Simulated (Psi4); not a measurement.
**A workflow on Si2H5OF (SMILES O[SiH](F)[SiH3])**

We compute a geometry optimisation (BP86/def2-SVP), then vibrational wavenumbers of Si2H5OF. 

The results are computed with Psi4 1.11.

### 1 Starting point

The species is Si2H5OF (9 atoms), meant as a singlet with charge 0. SMILES: `O[SiH](F)[SiH3]`. The shape is that of a PBE0-D4/def2-TZVP optimisation. This is one conformer, not always the lowest. The run starts from this shape.

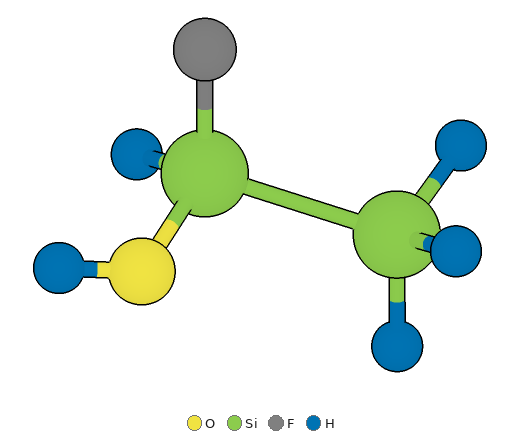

Viewed from a chosen angle; oxygen yellow, silicon green, fluorine grey, hydrogen blue.

### 2 A structure relaxation at BP86/def2-SVP (density fitting) (run 1)

The input, calc.inp:

```
memory 1600 MB

molecule {
  O     -0.392500    -0.610800     1.768100
  Si    -0.831500    -0.160600     0.257700
  F     -1.775600     1.133800     0.319400
  Si     1.135000     0.371100    -0.891700
  H     -1.050500    -1.005600     2.343000
  H     -1.664600    -1.215400    -0.380600
  H      0.798700     0.860600    -2.255200
  H      1.981700    -0.845200    -1.013900
  H      1.887800     1.425600    -0.163800
  units angstrom
}

set globals {
  basis def2-SVP
  geom_maxiter 60
}

e_tot, wfn = optimize("bp86", return_wfn=True)
print_variables()
```

Command:

```console
$ psi4 -i calc.inp -o calc.out -n 1
```

calc.out:

```text
Psi4 1.11 release

gradient() will perform analytic gradient computation.

   => Loading Basis Set <=

    Name: DEF2-SVP
    Role: ORBITAL
    Keyword: BASIS

         ---------------------------------------------------------
                                   SCF
                              RKS Reference
                        1 Threads,   1525 MiB Core
         ---------------------------------------------------------

  ==> Geometry <==

    Molecular point group: c1
    Full point group: C1

    Geometry (in Angstrom), charge = 0, multiplicity = 1:

       Center              X                  Y                   Z               Mass
    ------------   -----------------  -----------------  -----------------  -----------------
         O           -0.084620754756    -0.786593169104     1.610480412573    15.994914619570
         SI          -0.523620754756    -0.336393169104     0.100080412573    27.976926534650
         F           -1.467720754756     0.958006830896     0.161780412573    18.998403162730
[... 5 lines of this table left out ...]
         H            2.195679245244     1.249806830896    -0.321419587427     1.007825032230

  Running in c1 symmetry.

  Rotational constants: A =      0.20977  B =      0.09509  C =      0.07300 [cm^-1]
  Rotational constants: A =   6288.66598  B =   2850.66245  C =   2188.41066 [MHz]
  Nuclear repulsion =  227.836453995710258

  Charge       = 0
  Multiplicity = 1
  Electrons    = 50
  Nalpha       = 25
  Nbeta        = 25

  ==> Algorithm <==

  SCF Algorithm Type is DF.
  DIIS enabled.
  MOM disabled.
  Fractional occupation disabled.
  Guess Type is SAD.
  Energy threshold   = 1.00e-08
  Density threshold  = 1.00e-08
  Integral threshold = 1.00e-12

  ==> Primary Basis <==

  Basis Set: DEF2-SVP
    Blend: DEF2-SVP
    Number of shells: 43
    Number of basis functions: 89
    Number of Cartesian functions: 93
    Spherical Harmonics?: true
    Max angular momentum: 2

  ==> DFT Potential <==

   => LibXC <=

    Version 7.1.2

   => Composite Functional: BP86 <=

    BP86 GGA Exchange-Correlation Functional

    Deriv               =              1
    GGA                 =           TRUE
    Meta                =          FALSE

    Exchange Hybrid     =          FALSE
    MP2 Hybrid          =          FALSE

   => Exchange Functionals <=

    1.0000     XC_GGA_X_B88

   => Correlation Functionals <=

    1.0000     XC_GGA_C_P86

   => LibXC Density Thresholds  <==

    XC_GGA_C_P86:  1.00E-15
    XC_GGA_X_B88:  1.00E-15

   => Molecular Quadrature <=

    Radial Scheme          =       TREUTLER
    Pruning Scheme         =           NONE
    Nuclear Scheme         =       TREUTLER

    Blocking Scheme        =         OCTREE
    BS radius alpha        =              1
    Pruning alpha          =              1
    Radial Points          =             75
    Spherical Points       =            302
    Total Points           =         194297
    Total Blocks           =           1505
    Max Points             =            256
    Max Functions          =             87
    Weights Tolerance      =       1.00E-15

   => Loading Basis Set <=

    Name: (DEF2-SVP AUX)
    Role: JKFIT
    Keyword: DF_BASIS_SCF

  ==> Integral Setup <==

  DFHelper Memory: AOs need 0.032 GiB; user supplied 0.761 GiB.
  SCF_SUBTYPE=INCORE selected. In-core MEM_DF algorithm will be used.
  Using in-core AOs.

  ==> MemDFJK: Density-Fitted J/K Matrices <==

    J tasked:                   Yes
    K tasked:                    No
    wK tasked:                   No
    Memory [MiB]:               779
    Algorithm:                 Core
    Schwarz Cutoff:           1E-12
    Mask sparsity (%):       3.3077
    Fitting Condition:        1E-10

   => Auxiliary Basis Set <=

  Basis Set: (DEF2-SVP AUX)
    Blend: DEF2-UNIVERSAL-JKFIT
    Number of shells: 156
    Number of basis functions: 500
    Number of Cartesian functions: 596
    Spherical Harmonics?: true
    Max angular momentum: 4

  Cached 100.0% of DFT collocation blocks in 0.356 [GiB].

  Minimum eigenvalue in the overlap matrix is 6.2919592880E-03.
  Reciprocal condition number of the overlap matrix is 1.4337942444E-03.
    Using symmetric orthogonalization.

  ==> Pre-Iterations <==

  SCF Guess: Superposition of Atomic Densities via on-the-fly atomic UHF (no occupation information).

   -------------------------
    Irrep   Nso     Nmo
   -------------------------
     A         89      89
   -------------------------
    Total      89      89
   -------------------------

  ==> Iterations <==

                           Total Energy        Delta E     RMS |[F,P]|

   @DF-RKS iter SAD:  -756.41088136539554   -7.56411e+02   0.00000e+00
   @DF-RKS iter   1:  -756.62882832059017   -2.17947e-01   8.76691e-03 ADIIS/DIIS
   @DF-RKS iter   2:  -755.89320503943679    7.35623e-01   1.72692e-02 ADIIS/DIIS
   @DF-RKS iter   3:  -756.85761234414554   -9.64407e-01   2.02826e-03 ADIIS/DIIS
   @DF-RKS iter   4:  -756.87131275629622   -1.37004e-02   1.19986e-03 ADIIS/DIIS
   @DF-RKS iter   5:  -756.87483057540521   -3.51782e-03   3.96504e-04 ADIIS/DIIS
   @DF-RKS iter   6:  -756.87533874207134   -5.08167e-04   6.31669e-05 DIIS
   @DF-RKS iter   7:  -756.87536017350317   -2.14314e-05   1.10490e-05 DIIS
   @DF-RKS iter   8:  -756.87536073004810   -5.56545e-07   2.66316e-06 DIIS
   @DF-RKS iter   9:  -756.87536076896095   -3.89128e-08   6.72495e-07 DIIS
   @DF-RKS iter  10:  -756.87536077149173   -2.53078e-09   8.94843e-08 DIIS
   @DF-RKS iter  11:  -756.87536077152185   -3.01270e-11   1.50044e-08 DIIS
   @DF-RKS iter  12:  -756.87536077152345   -1.59162e-12   5.29286e-09 DIIS
  Energy and wave function converged.

[... 37 lines left out ...]
    One-Electron Energy =               -1502.1259327861723705
[... 3 lines left out ...]
    VV10 Nonlocal Energy =                  0.0000000000000000
[... 17 lines left out ...]
 Dipole Z            :          2.5260492           -2.2829391            0.2431101
[... 128 lines left out ...]
	   Step    Total Energy     Delta E     Max Force     RMS Force      Max Disp      RMS Disp   ~
[... 141 lines left out ...]
   @DF-RKS iter   0:  -756.82995798991521   -7.56830e+02   1.13229e-03
[... 3 lines left out ...]
   @DF-RKS iter   4:  -756.87773964339135   -2.35275e-05   2.05687e-05 DIIS
[... 3 lines left out ...]
   @DF-RKS iter   8:  -756.87774120565030   -7.69660e-11   3.75608e-08 DIIS
[... 14 lines left out ...]
  @DF-RKS Final Energy:  -756.87774120565848
[... 6 lines left out ...]
    DFT Exchange-Correlation Energy =     -62.8123016511373677
[... 17 lines left out ...]
 Dipole X            :         -4.9023952            4.7400734           -0.1623218
[... 92 lines left out ...]
	                                 ==> Convergence Check <==
[... 78 lines left out ...]
    Weights Tolerance      =       1.00E-15
[... 40 lines left out ...]
   @DF-RKS iter   2:  -756.87782840183957    3.70688e-05   1.44995e-04 ADIIS/DIIS
[... 3 lines left out ...]
   @DF-RKS iter   6:  -756.87789532199474   -2.81341e-09   5.98572e-07 DIIS
[... 9 lines left out ...]
    Final Occupation by Irrep:
[... 11 lines left out ...]
    Two-Electron Energy =                 576.9836534079438479
[... 3 lines left out ...]
    Total Energy =                       -756.8778953231643527
[... 59 lines left out ...]
    Weights Tolerance      =       1.00E-15
[... 56 lines left out ...]
	  Convergence Criteria     1.00e-06 *    3.00e-04 *             o    1.20e-03 *             o
[... 103 lines left out ...]
   @DF-RKS iter   1:  -756.87791545084247   -1.54938e-03   2.93150e-05 DIIS
[... 3 lines left out ...]
   @DF-RKS iter   5:  -756.87791893100484   -1.48447e-08   7.96082e-07 DIIS
[... 3 lines left out ...]
  Energy and wave function converged.
[... 17 lines left out ...]
    One-Electron Energy =               -1495.4855407620993901
[... 3 lines left out ...]
    VV10 Nonlocal Energy =                  0.0000000000000000
[... 17 lines left out ...]
 Dipole Z            :          2.5006470           -2.3012847            0.1993624
[... 97 lines left out ...]
	   Step    Total Energy     Delta E     Max Force     RMS Force      Max Disp      RMS Disp
[... 93 lines left out ...]
   @DF-RKS iter   0:  -756.87734233836602   -7.56877e+02   7.27134e-05
[... 3 lines left out ...]
   @DF-RKS iter   4:  -756.87792521806557   -1.63418e-07   8.42370e-07 DIIS
[... 3 lines left out ...]
  Energy and wave function converged.
[... 17 lines left out ...]
    One-Electron Energy =               -1495.4743534953747712
[... 3 lines left out ...]
    VV10 Nonlocal Energy =                  0.0000000000000000
[... 17 lines left out ...]
 Dipole Z            :          2.4994249           -2.3088171            0.1906078
[... 97 lines left out ...]
	   Step    Total Energy     Delta E     Max Force     RMS Force      Max Disp      RMS Disp
[... 93 lines left out ...]
   @DF-RKS iter   0:  -756.87770768120663   -7.56878e+02   3.63658e-05
[... 3 lines left out ...]
   @DF-RKS iter   4:  -756.87792654917985   -2.51641e-08   2.80446e-07 DIIS
[... 3 lines left out ...]
  Energy and wave function converged.
[... 17 lines left out ...]
    One-Electron Energy =               -1495.4713901421514493
[... 3 lines left out ...]
    VV10 Nonlocal Energy =                  0.0000000000000000
[... 17 lines left out ...]
 Dipole Z            :          2.4999764           -2.3120600            0.1879164
[... 97 lines left out ...]
	   Step    Total Energy     Delta E     Max Force     RMS Force      Max Disp      RMS Disp
[... 93 lines left out ...]
   @DF-RKS iter   0:  -756.87788384700798   -7.56878e+02   2.06036e-05
[... 3 lines left out ...]
   @DF-RKS iter   4:  -756.87792687347473   -1.32144e-08   2.01065e-07 DIIS
[... 3 lines left out ...]
  Energy and wave function converged.
[... 38 lines left out ...]
    One-Electron Energy =               -1495.4714572696000232
[... 3 lines left out ...]
    VV10 Nonlocal Energy =                  0.0000000000000000
[... 17 lines left out ...]
 Dipole Z            :          2.5003730           -2.3127648            0.1876082
[... 4 lines left out ...]
	total time  =          3 seconds =       0.05 minutes

         ------------------------------------------------------------
                                   SCF GRAD
         ------------------------------------------------------------

  ==> Geometry <==

    Molecular point group: c1
    Full point group: C1

    Geometry (in Angstrom), charge = 0, multiplicity = 1:

       Center              X                  Y                   Z               Mass
    ------------   -----------------  -----------------  -----------------  -----------------
         O           -0.062364254559    -0.802638415498     1.634631919683    15.994914619570
         SI          -0.528929943022    -0.346217269864     0.094826102656    27.976926534650
         F           -1.485670060657     0.991975725465     0.161678005679    18.998403162730
[... 5 lines of this table left out ...]
         H            2.199945678566     1.264259287468    -0.319493823387     1.007825032230

  Nuclear repulsion =  224.491006467649271

   => Molecular Quadrature <=

    Radial Scheme          =       TREUTLER
    Pruning Scheme         =           NONE
    Nuclear Scheme         =       TREUTLER

    Blocking Scheme        =         OCTREE
    BS radius alpha        =              1
    Pruning alpha          =              1
    Radial Points          =             75
    Spherical Points       =            302
    Total Points           =         194402
    Total Blocks           =           1501
    Max Points             =            256
    Max Functions          =             87
    Weights Tolerance      =       1.00E-15

  -Total Gradient:
     Atom            X                  Y                   Z
    ------   -----------------  -----------------  -----------------
       1        0.000055145298     0.000042705109     0.000060372350
       2        0.000005599728     0.000028472888     0.000007288579
       3        0.000015976277    -0.000032712701     0.000037248551
[... 5 lines of this table left out ...]
       9        0.000007728977     0.000004248331     0.000005867026

	total time  =          1 seconds =       0.02 minutes

    			-----------------------------------------

    			 OPTKING 3.0: for geometry optimizations

    			        with contributions from

    			-----------------------------------------

	                            ===> Fragment 1 <==

	 Z (Atomic Numbers)          Masses                          Geom
	       8.000000            15.994915         -0.11785136 -1.51676678  3.08900664
	      14.000000            27.976927         -0.99953273 -0.65425582  0.17919536
	       9.000000            18.998403         -2.80750953  1.87456244  0.30552715
[... 5 lines of this table left out ...]
	       1.000000             1.007825          4.15729482  2.38910380 -0.60375582

	 - Coordinate -           - BOHR/RAD -       - ANG/DEG -
	 R(1,2)           =         3.160425           1.672425
	 R(1,5)           =         1.842462           0.974989
	 R(2,3)           =         3.111215           1.646384
[... 29 lines of this table left out ...]
	 D(6,2,4,9)       =        -3.149672        -180.462915

	        --- Internal Coordinate Step in ANG or DEG, aJ/ANG or AJ/DEG ---
	-------------------------------------------------------------------------------
	           Coordinate      Previous         Force          Change          New
	           ----------      --------        ------          ------        ------
	               R(1,2)       1.67243       -0.00017        0.00004       1.67246
	               R(1,5)       0.97499       -0.00021       -0.00000       0.97499
	               R(2,3)       1.64638        0.00021       -0.00005       1.64633
[... 29 lines of this table left out ...]
	           D(6,2,4,9)    -180.46291       -0.00000       -0.05043    -180.51335
	-------------------------------------------------------------------------------

	                                 ==> Convergence Check <==

	Measures of convergence in internal coordinates in au.

	Criteria marked as inactive (o), active & met (*), and active & unmet ( ).

	----------------------------------------------------------------------------------------------
	   Step    Total Energy     Delta E     Max Force     RMS Force      Max Disp      RMS Disp
	----------------------------------------------------------------------------------------------
	  Convergence Criteria     1.00e-06 *    3.00e-04 *             o    1.20e-03 *             o
	----------------------------------------------------------------------------------------------
	     7    -756.87792687   -3.24e-07 *    4.56e-05 *    1.59e-05 o    2.70e-03      8.51e-04 o  ~
	----------------------------------------------------------------------------------------------

Next Geometry in Ang
	Fragment 1 (Ang)

	    O  -0.0621940672  -0.8036241071   1.6342822314
	   Si  -0.5289948741  -0.3465904699   0.0946906636
	    F  -1.4849710164   0.9920640607   0.1619195026
[... 5 lines of this table left out ...]
	    H   2.1990827713   1.2643704056  -0.3192583399

    Final optimized geometry and variables:
    Molecular point group: c1
    Full point group: C1

    Geometry (in Angstrom), charge = 0, multiplicity = 1:

    O           -0.062364254559    -0.802638415498     1.634631919683
    SI          -0.528929943022    -0.346217269864     0.094826102656
    F           -1.485670060657     0.991975725465     0.161678005679
[... 5 lines of this table left out ...]
    H            2.199945678566     1.264259287468    -0.319493823387

  Variable Map:
  ----------------------------------------------------------------------------
  "CURRENT ENERGY"              =>    -756.877926873643
  "CURRENT REFERENCE ENERGY"    =>    -756.877926873643
  "DD SOLVATION ENERGY"         =>       0.000000000000
  "DFT FUNCTIONAL TOTAL ENERGY" =>    -756.877926873643
  "DFT TOTAL ENERGY"            =>    -756.877926873643
  "DFT VV10 ENERGY"             =>       0.000000000000
  "DFT XC ENERGY"               =>     -62.804561444787
  "GRID ELECTRONS ALPHA"        =>      25.000001999825
  "GRID ELECTRONS BETA"         =>      25.000001999825
  "GRID ELECTRONS TOTAL"        =>      50.000003999649
  "NUCLEAR REPULSION ENERGY"    =>     224.491006467649
  "ONE-ELECTRON ENERGY"         =>   -1495.471457269600
  "OPTIMIZATION ITERATIONS"     =>       7.000000000000
  "PCM POLARIZATION ENERGY"     =>       0.000000000000
  "PE ENERGY"                   =>       0.000000000000
  "SCF ITERATION ENERGY"        =>    -756.877926873643
  "SCF ITERATIONS"              =>       7.000000000000
  "SCF TOTAL ENERGY"            =>    -756.877926873643
  "TWO-ELECTRON ENERGY"         =>     576.907085373095
  "XC GRID RADIAL POINTS"       =>      75.000000000000
  "XC GRID SPHERICAL POINTS"    =>     302.000000000000
  "XC GRID TOTAL POINTS"        =>  194402.000000000000

  Array Variable Map:
  ----------------------------------------------------------------------------
  "CURRENT DIPOLE"              =>      -0.161761140196 ... 0.187608176425 1 by 3
  "CURRENT GRADIENT"            =>       0.000055145298 ... 0.000005867026 9 by 3
  "DFT TOTAL GRADIENT"          =>       0.000055145298 ... 0.000005867026 9 by 3
  "SCF DIPOLE"                  =>      -0.161761140196 ... 0.187608176425 1 by 3
  "SCF TOTAL ENERGIES"          =>    -756.877883847008 ... -756.877926873643 1 by 8
  "SCF TOTAL GRADIENT"          =>       0.000055145298 ... 0.000005867026 9 by 3

    Psi4 run time: 0:00:33.23

[set-up sections that repeat, and orbital energies of the middle runs, are left out above]
```

The script printed:

```text
Optimizer: Optimization complete!
```

Run time: 35 s. Hardware: 1 thread of Intel Xeon Platinum 8488C (Sapphire Rapids), shared host; peak memory 0.69 GiB.

The path in brief:

```csv
step,energy from the first frame kept (eV),largest force (eV/Å)
0,0.0000,1.5065
1,-0.0648,0.4081
2,-0.0690,0.0954
3,-0.0696,0.0371
4,-0.0698,0.0246
5,-0.0698,0.0095
6,-0.0698,0.0047
```

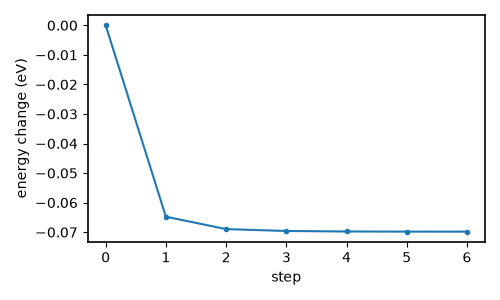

Energy along the run.

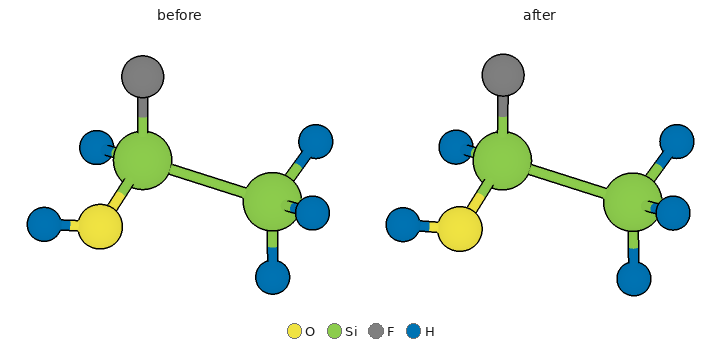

Before and after, at one scale.

After the run. Bond lengths: O1–Si2 1.672 Å, Si2–F3 1.646 Å, Si2–Si4 2.350 Å, O1–H5 0.975 Å, Si2–H6 1.506 Å, Si4–H7 1.505 Å, Si4–H8 1.505 Å, Si4–H9 1.503 Å. Some angles: O1–Si2–F3 110.3°, O1–Si2–Si4 106.2°, F3–Si2–Si4 108.8°, O1–Si2–H6 111.3°, F3–Si2–H6 105.2°, Si4–Si2–H6 115.0°, Si2–O1–H5 116.5°, Si2–Si4–H7 109.8°, Si2–Si4–H8 110.0°, Si2–Si4–H9 110.1°.

(Part 1 of 2 ends here.)
